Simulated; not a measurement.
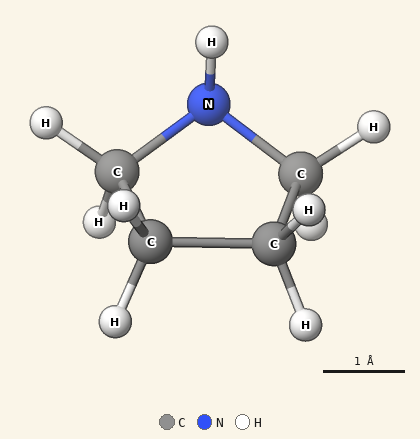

The structure as given in the input (ball-and-stick view, seen at a tilt). Bond lengths as drawn: C–C 1.54 Å, C–H 1.09 to 1.10 Å, C–N 1.46 Å and H–N 1.01 Å.

# C$_{4}$H$_{9}$N: single-point calculation

System: C$_{4}$H$_{9}$N, SMILES C1CCNC1.
Method: B3LYP/6-31G*, RKS.

The geometry comes from this level: PBE0-D4/def2-TZVP.

**Input**
```yaml
crystal:
  periodic: [false, false, false]
  atoms:
    - {symbol: C, position_ang: [-0.896720, 0.727540, 0.235160]}
    - {symbol: C, position_ang: [0.029810, -0.068610, 1.175890]}
    - {symbol: C, position_ang: [1.076120, -0.691140, 0.233730]}
    - {symbol: N, position_ang: [0.474090, -0.744320, -1.092030]}
    - {symbol: C, position_ang: [-0.310240, 0.481420, -1.167640]}
    - {symbol: H, position_ang: [-1.921630, 0.353890, 0.294310]}
    - {symbol: H, position_ang: [-0.929530, 1.790570, 0.482560]}
    - {symbol: H, position_ang: [-0.528270, -0.849790, 1.697480]}
    - {symbol: H, position_ang: [0.490260, 0.560170, 1.940710]}
    - {symbol: H, position_ang: [1.962090, -0.048770, 0.180180]}
    - {symbol: H, position_ang: [1.411330, -1.681070, 0.547920]}
    - {symbol: H, position_ang: [-0.153090, -1.540170, -1.137100]}
    - {symbol: H, position_ang: [0.363570, 1.300810, -1.441270]}
    - {symbol: H, position_ang: [-1.067800, 0.409480, -1.949900]}
basis:
  gaussian: {orbitals: 6-31G_st_-spherical.json}
total_charge: 0
hamiltonian: {xc: {name: B3LYP}}
accuracy: high
output: {orbitals: {seedname: orbitals}}
```

Machine: 1 thread of Arm Neoverse V1, 24 GiB of memory available, shared host.

Launch command:
```bash
dft run molecule.yaml --threads 1 --pin off --max-ram 3480MiB --events-out events.jsonl --progress --plain --runs-dir runs
```

**Output**
```
Functional definition: B3LYP
  name "B3LYP"
  parameter a0 = 0.2
  parameter ax = 0.72
  parameter ac = 0.81
  exchange = (1 - a0 - ax)*slater_x + ax*b88_x + a0*exact_x
  correlation = (1 - ac)*vwn_rpa_c + ac*lyp_c
2307 factors; integrals over basis functions are off by at most 3.1e-9 eV
mean field evaluation 1: about -5776.5498 eV, gradient 5.6e1 eV
mean field evaluation 2: about -5771.8489 eV, gradient 7.3e1 eV
mean field evaluation 4: about -5784.2155 eV, gradient 2.4e0 eV
mean field evaluation 8: about -5784.5312 eV, gradient 1.6e-1 eV
mean field evaluation 16: about -5784.5313 eV, gradient 1.4e-5 eV
mean field -5784.53125335 eV, -212.5776026647 hartree, gradient 9.0e-8 eV, S^2 0.000000; 0 other end points of the search recorded, 0 dependent functions left out
reference -5784.53128896 eV, -212.5776039730 hartree; 20, 20 occupied and 68, 68 virtual orbitals, 2307 factors
Total energy: -5784.53128896 eV, -212.5776039730 hartree
```

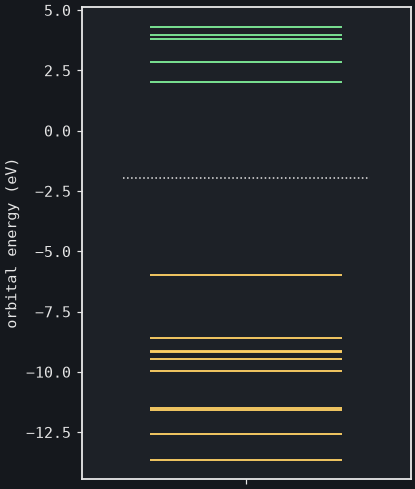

Orbital energies near the frontier; the dotted line parts filled from empty levels, and levels within 0.02 eV of each other stand side by side. Highest filled −5.97 eV, lowest empty 2.03 eV, 8.00 eV apart.

**Results in brief**

| quantity | value |
| --- | --- |
| outcome | converged |
| total energy | −212.577604 hartree |
| basis functions | 88 |
| SCF solution under orbital rotations | stable |
| HOMO | −5.97 eV |
| LUMO | 2.03 eV |
| wall time | 11 s |
| peak memory | 0.33 GiB |
